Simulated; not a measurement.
# Sensitivity of the G0W0 gap of AlGaAs2 (zincblende [001] superlattice) (P-4m2)

A base run on AlGaAs2 (zincblende [001] superlattice) (P-4m2), then changed inputs.

Method: G0W0 on PBEsol, plane waves, PAW.

The structure was built from a prototype and need not be the compound's stable phase.

**1. Set-up**

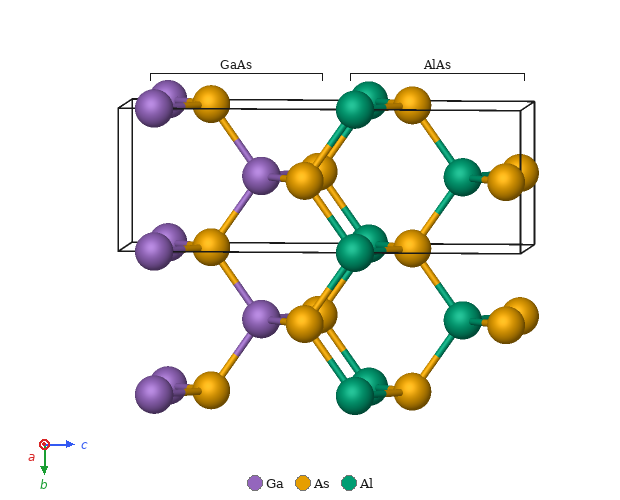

The cell as given, from the side, with the c axis across the page (gallium purple, arsenic orange, aluminium teal). 1×2×1 cells are drawn. Some periodic images of atoms are drawn too.

The structure was relaxed with PBEsol. The runs that relaxed it are not among those shown. The default PAW set here is soft_2. Its files were made with PBE.

**2. The base run: 4×4×2 mesh, 543 empty bands, screening to 120 eV**

G0W0 replaces the xc potential by the self-energy, built once from these orbitals. Only a window of levels is corrected, while the sums run over the empty bands that the input names.

Contents of input.yaml:

```yaml
crystal:
  lattice:
    - [4.0120320543, 0.0, 0.0]
    - [0.0, 4.0121092256, 0.0]
    - [0.0, 0.0, 11.3078709731]
  atoms:
    - { symbol: Ga, position: [0.0, 0.0, 0.0626570106] }
    - { symbol: As, position: [0.5, 0.0, 0.1872739723] }
    - { symbol: Ga, position: [0.5, 0.5, 0.3118804837] }
    - { symbol: As, position: [0.0, 0.5, 0.4369493004] }
    - { symbol: Al, position: [0.0, 0.0, 0.5619231125] }
    - { symbol: As, position: [0.5, 0.0, 0.6872612803] }
    - { symbol: Al, position: [0.5, 0.5, 0.8125963987] }
    - { symbol: As, position: [0.0, 0.5, 0.9375759023] }
kpoints:
  mp_grid: { grid: [4, 4, 2] }
hamiltonian:
  xc: pbesol
scf:
  occupations: { method: fixed }
gw:
  n_empty_bands: 543
  ecut_chi: 120.0
  qp_bands: [v2, c2]
  qp_kpoints: band_edges
  screening: { model: contour_deformation }
```

Launch:

```
dft run input.yaml --threads 3 --pin off --max-ram 92160MiB --backend cuda --events-out ev --progress --plain --runs-dir out --devices 1 --max-vram 13GiB  # rebuilt from the run's record
```

Numbers of over 12 decimals in the logs are rounded to 6 here.

The program printed:

```text
Warning: 4 symmetry operations that the atoms keep within the bar at which the run's group was sought (crystal.symmetry.tolerance 1.0e-5, or twice it) were not taken beside the 4 unitary ones that the detection took (of a slab, those that keep its plane). If the more symmetric cell is meant, write the vectors of crystal.lattice to more decimals, or, with the positions in fractional coordinates, give it by lengths and [...]
GPUs: using 1 of 1 available (devices: 1).
Engine: dft, x86_64-unknown-linux-gnu
Pseudopotentials: kind: paw
Pseudopotential: Ga, paw, valence charge 13, recommended cutoff 420 eV (normal), Ga.paw
Pseudopotential: As, paw, valence charge 15, recommended cutoff 420 eV (normal), As.paw
Pseudopotential: Al, paw, valence charge 3, recommended cutoff 420 eV (normal), Al.paw
Functional definition: PBEsol
  exchange = pbesol_x
  correlation = pbesol_c
device memory: the entry about to start is reckoned to put 2.7 GiB on a device that reports 52.8 GiB free (of which the cap on the GPU budget leaves the run 13.0 GiB)
GPU FFT provider: cuFFT
GPU libraries: cuBLAS 13.8.2, cuFFT 12.4.0, cuSOLVER 12.3.4
Crystal: 8 atoms, lattice volume = 182.020 Å³
Basis set: ecut = 420 eV, 3549 PW (Γ)
Bands: 56, of which v1, the nominal top of the filled ones, is band 46 counted from 1 (45 counted from 0)
Symmetry: 4 space group operations
Space group: Pmm2 (ITA 25), of the structure as read, at distance tolerance 5.7e-5 Å
k-points: 18 of 32
Non-local potential: Ga, projectors of the file, l = 0: 2, l = 1: 2, l = 2: 3, l = 3: 1
Non-local potential: As, projectors of the file, l = 0: 2, l = 1: 2, l = 2: 3, l = 3: 1
Non-local potential: Al, projectors of the file, l = 0: 2, l = 1: 2, l = 2: 1
PAW form: soft (Blöchl's): semilocal exchange-correlation on the pseudo side does not see the compensation charge
PAW frozen core: Ga, regenerated for the run's functional, and the local potential with it (the file was generated under x = pbe(κ = 0.804, μ = 0.219515), c = pbe(β = 0.066725))
PAW frozen core: As, regenerated for the run's functional, and the local potential with it (the file was generated under x = pbe(κ = 0.804, μ = 0.219515), c = pbe(β = 0.066725))
PAW frozen core: Al, regenerated for the run's functional, and the local potential with it (the file was generated under x = pbe(κ = 0.804, μ = 0.219515), c = pbe(β = 0.066725))
PAW one-centre angular grid: Ga, 590 points (default); XC on 64 Gauss nodes
PAW one-centre angular grid: As, 590 points (default); XC on 64 Gauss nodes
PAW one-centre angular grid: Al, 110 points (default); XC on 64 Gauss nodes
Initial density: superposition of atomic densities (neutral atoms: chi_scale 0, normalization atom), corrected by the library's trained network
[...]
E_kinetic    = 692.319953
  E_local      = -13456.614703  (includes V_loc(G=0)·N_el)
  E_nonlocal   = -1799.330105
  E_hartree    = 6888.932720
  E_xc         = -530.145346
  E_vxc        = -491.187203  (∫ρ·V_xc dr)
  E_paw        = -11982.881585  (= ΣΔE_a)
  E_vpaw       = 90.567805  (= ΣTr[D̂ρ^β])
  E_aug_tail   = -0.000252  (compensation charges beyond the density's cutoff)
  E_ewald      = -7608.289572
  E_core_change = 5.629948  (= ΣΔE_core)
  E_smearing   = -0.000000  (= −TS)
  E_closure    = 0.000000  (closes the sum)
  Σ components = -27790.378942   (vs F -27790.378942, Δ=0.00e0)
--- Band table (eV; the first three rows and the last of 18) ---
  k-point 0: bands = [... 42 lower, 5.5896, 7.1124, 7.1147, 7.1148, 8.1768, 8.4337, 8.9031, 9.3825, ... 6 higher]
  k-point 1: bands = [... 42 lower, 6.4010, 6.4011, 6.6524, 6.6526, 8.4841, 8.8035, 9.3214, 9.3779, ... 6 higher]
  k-point 2: bands = [... 42 lower, 5.8138, 5.8340, 5.9282, 6.8913, 9.0629, 9.4619, 9.6850, 10.1190, ... 6 higher]
  k-point 17: bands = [... 42 lower, 4.2695, 4.3023, 4.3237, 4.3442, 9.2715, 9.5024, 9.5983, 9.8294, ... 6 higher]
--- G₀W₀: contour deformation, 7 samples at zero and on the imaginary axis and 1 off it, 32 q-points, 543 empty bands' worth ---
  eigenvalues of the whole cell's RPA ε∞ on this k-mesh (on a slab, of 1 + 4πα/V) = 17.2266, 19.8511, 19.8521; static W/v taken at q = 0 is 0.051668
  gw.qp_kpoints: band_edges: 12 of 18 stored k-points solved, in 1 pass; an edge of the gap read off the rows below is read off those points alone
    valence top: of the k-points left out ik 5 came nearest to being solved in a further pass, in band 46 (counted from 1, as in the quasiparticle table): it holds the edge there only if its correction is more favourable than any solved in that band by at least 0.975 eV; those differ by 0.074 eV
    conduction bottom: of the k-points left out ik 13 came nearest to being solved in a further pass, in band 47 (counted from 1, as in the quasiparticle table): it holds the edge there only if its correction is more favourable than any solved in that band by at least 0.846 eV; those differ by 0.331 eV
    ik  band        ε_KS         Σx   Σc(E_QP)       V_xc       Z   E_QP_lin       E_QP  E_QP is
     0    45      7.1147   -16.4142     1.2042   -14.7239  0.7610     6.6228     6.6287  root
     0    46      7.1148   -16.4144     1.2043   -14.7240  0.7610     6.6230     6.6288  root
     0    47      8.1768   -10.4644    -3.7945   -14.6546  0.7738     8.5758     8.5724  root
     0    48      8.4337    -6.2106    -3.8074   -10.1126  0.7783     8.5285     8.5283  root
     1    45      6.6524   -16.1461     1.3107   -14.3518  0.7573     6.1628     6.1688  root
     1    46      6.6526   -16.1462     1.3107   -14.3519  0.7573     6.1630     6.1690  root
     1    47      8.4841    -6.2982    -3.8084   -10.2152  0.7755     8.5929     8.5926  root
     1    48      8.8035    -6.8147    -3.8163   -10.7253  0.7777     8.8979     8.8977  root
[...]
16    45      4.6971   -15.4246     1.9898   -12.8775  0.7349     4.1290     4.1399  root
    16    46      4.6971   -15.4246     1.9898   -12.8775  0.7349     4.1290     4.1399  root
    16    47      8.4211    -6.0593    -3.6978    -9.8222  0.7806     8.4864     8.4863  root
    16    48      8.4562    -6.1291    -3.7012    -9.8941  0.7809     8.5201     8.5200  root
[key lines of the parts left out:]
SCF converged after 7 iterations
Free energy (F): -27790.378942 eV
Fermi energy:    7.114847 eV
```

Elapsed: 60 s, on 1 × NVIDIA H100 80GB HBM3 (shared by 6 runs) with 3 threads of AMD EPYC 7R13 (Zen 3), shared host; peak memory 2.6 GiB; 1.7 min of CPU time.

Reading the cycles: dr2 is the Hartree energy of the density residual (eV), the measure of convergence; HF is the Harris–Foulkes estimate of the energy, which meets the free energy F at convergence.

This step gave:

```
bands summed                                 : 589
RPA ε∞ on this mesh (eigenvalues)            : 17.23, 19.85, 19.85
plane waves in the screening matrix          : 529
q-points in the mesh                         : 32
G0W0 gap on the mesh                         : 1.857 eV
k of the valence top                         : 0, 0, 0
k of the conduction bottom                   : -0.5, -0.5, 0
starting gap on the mesh                     : 1.062 eV
Z at the valence top                         : 0.7610
Z at the conduction bottom                   : 0.7806
least direct G0W0 gap on the computed points : 1.899 eV
```

The gap on the mesh goes from 1.06 eV to 1.86 eV, a correction of +0.80 eV, though a band edge has moved to another state.

**3. Variant: wavefunction cutoff**

Edit input.yaml of step 2 so:

```diff
@@ -21,4 +21,4 @@
 gw:
-  n_empty_bands: 543
-  ecut_chi: 120.0
+  n_empty_bands: 413
+  ecut_chi: 100
   qp_bands: [v2, c2]
@@ -26 +26,3 @@
   screening: { model: contour_deformation }
+basis:
+  ecutwfc: 350
```

The program printed:

```text
[...]
Warning: basis.ecutwfc = 350 eV is below the records' recommended 420 eV, and the density's cutoff is lower with it unless basis.ecutrho_ratio is high enough to keep the records' density cutoff: compare with a run at a higher cutoff
GPUs: using 1 of 1 available (devices: 1).
[...]
GPU FFT provider: cuFFT
GPU libraries: cuBLAS 13.8.2, cuFFT 12.4.0, cuSOLVER 12.3.4
Crystal: 8 atoms, lattice volume = 182.020 Å³
Basis set: ecut = 350 eV, 2699 PW (Γ)
Bands: 56, of which v1, the nominal top of the filled ones, is band 46 counted from 1 (45 counted from 0)
Symmetry: 4 space group operations
[...]
k-points: 18 of 32
[...]
GPU buffer pool allocated for 45000 grid points (all kernels)
[...]
SCF iter   1: F=—  HF=-27790.339083 eV  |F-HF|=—  |Δ(HF+E_count)|=         —  Δρ=2.43e-3  dr2=1.88e-2  ethr=1.77e-3  ⟨swp⟩=4.7  Hψ=3219  notcnv=0  defer=113
[...]
SCF iter   7: F=-27790.330339 eV  HF=-27790.330339 eV  |F-HF|=3.28e-8  |Δ(HF+E_count)|=   1.03e-6  Δρ=6.04e-6  dr2=9.80e-8  ethr=1.09e-10  ⟨swp⟩=7.8  Hψ=4318  notcnv=0
SCF 1 converged in 7 iterations: F = -27790.330339 eV  dr2 = 9.80e-8
[...]
NSCF: frozen V_eff on 18 k-points
[...]
G₀W₀ screening: q 1/18
[... further progress lines ...]
SCF converged after 7 iterations
Free energy (F): -27790.330339 eV
[...]
Internal energy: -27790.330339 eV  (E = F + TS)
E sigma→0 (E₀):  -27790.330339 eV
Fermi energy:    7.117036 eV
[...]
--- Band table (eV; the first three rows and the last of 18) ---
  k-point 0: bands = [... 42 lower, 5.5910, 7.1143, 7.1169, 7.1170, 8.1761, 8.4343, 8.9043, 9.3841, ... 6 higher]
  k-point 1: bands = [... 42 lower, 6.4020, 6.4021, 6.6542, 6.6543, 8.4852, 8.8047, 9.3218, 9.3791, ... 6 higher]
  k-point 2: bands = [... 42 lower, 5.8153, 5.8354, 5.9296, 6.8930, 9.0640, 9.4628, 9.6857, 10.1199, ... 6 higher]
  k-point 17: bands = [... 42 lower, 4.2700, 4.3032, 4.3246, 4.3457, 9.2717, 9.5033, 9.5994, 9.8318, ... 6 higher]
[...]
0    45      7.1169   -16.4102     1.2753   -14.7196  0.7611     6.6975     6.7016  root
     0    46      7.1170   -16.4103     1.2753   -14.7197  0.7611     6.6977     6.7018  root
     0    47      8.1761   -10.4675    -3.7094   -14.6574  0.7738     8.6620     8.6566  root
     0    48      8.4343    -6.2043    -3.7757   -10.1059  0.7782     8.5606     8.5602  root
     1    45      6.6542   -16.1413     1.3746   -14.3469  0.7574     6.2300     6.2344  root
     1    46      6.6543   -16.1414     1.3746   -14.3470  0.7574     6.2302     6.2346  root
     1    47      8.4852    -6.2918    -3.7760   -10.2085  0.7754     8.6262     8.6258  root
     1    48      8.8047    -6.8081    -3.7817   -10.7177  0.7776     8.9329     8.9326  root
[...]
16    45      4.6981   -15.4239     2.0447   -12.8771  0.7348     4.1874     4.1960  root
    16    46      4.6981   -15.4239     2.0447   -12.8771  0.7348     4.1874     4.1960  root
    16    47      8.4216    -6.0552    -3.6671    -9.8177  0.7805     8.5171     8.5169  root
    16    48      8.4568    -6.1248    -3.6711    -9.8894  0.7808     8.5504     8.5502  root
```

Run time: 35 s. Hardware: 1 × NVIDIA H100 80GB HBM3 (shared by 6 runs) with 3 threads; peak memory 2 GiB.

The G0W0 gap on the mesh is 1.815 eV.

Against the base:

| setting | base | variant |
| --- | --- | --- |
| empty bands | 543 | 413 |
| screening cutoff (eV) | 120.0 | 100 |
| typed cutoff | - | 350 |

| quantity | variant | base |
| --- | --- | --- |
| starting gap on the mesh | 1.059 | 1.062 |
| G0W0 gap on the mesh | 1.815 | 1.857 |
| least direct G0W0 gap on the computed points | 1.858 | 1.899 |
| Z at the valence top | 0.761 | 0.761 |
| Z at the conduction bottom | 0.780 | 0.781 |

**4. Summary of results**

| Item | Value |
| --- | --- |
| base | 1.86 eV, 60 s |
| wavefunction cutoff | 1.82 eV, 35 s |

**Reading.** Wavefunction cutoff: the gap moves by −0.04 eV (the plane-wave cutoff goes from 420 to 350 eV). The variant differs from the base in empty bands, screening cutoff and typed cutoff together, so the change can't be laid to one of them. All runs here use a coarse mesh and modest cutoffs; they test settings and are not final values. The 4×4×2 mesh is coarse for this cell (its supercell is 16 Å along the shortest edge). The RPA ε∞ on it, from the PBEsol start, is 17.23 and 19.85; such meshes misread the long-range screening, most where the gap is narrow. The many-body steps are scalar-relativistic: spin-orbit coupling is not in them.

[Paths, hosts, dates, memory and timing lines, banners, echoed tables and standing remarks are left out of the program output.]

[Logs are printed without paths, hosts, clocks, repeated set-up lines and the standing remarks that a program may print on its own settings, such as how far it seeks lower states.]

[Runs of the session that timed out or met a known fault of the program may be left out.]

[Cells called generated may have been cut or substituted from an entry of the Crystallography Open Database or the Materials Project.]

[Hosts, paths, dates, database ids (printed as entryN), source tags and the programs' standing remarks are cut or masked in the printed files.]
